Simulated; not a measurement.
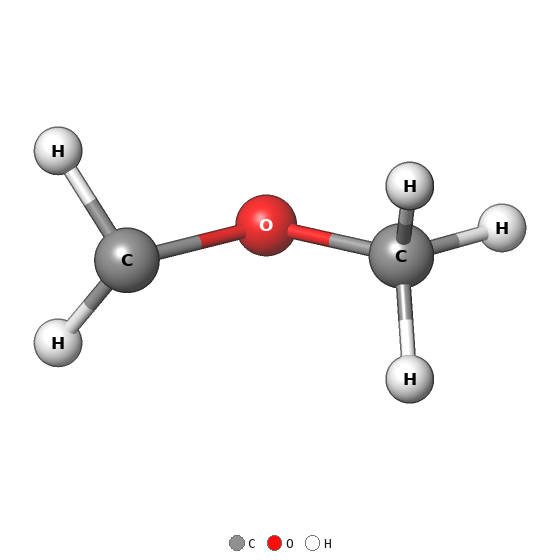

Charge −1, singlet. The geometry was computed by an optimisation with PBE0-D4/def2-TZVPD. No frequency run is at hand to confirm it as a minimum. Level of theory: RHF-CCSD(T), frozen core/def2-TZVPPD.

Estimate the T1 diagnostic.

Answer. 0.015.

Time and hardware: the CCSD(T)/def2-TZVPPD run behind this (8 atoms in its input) needed 52 s of wall time on 2 threads of Intel Xeon Platinum 8488C. The host was shared, and the program was a development build.
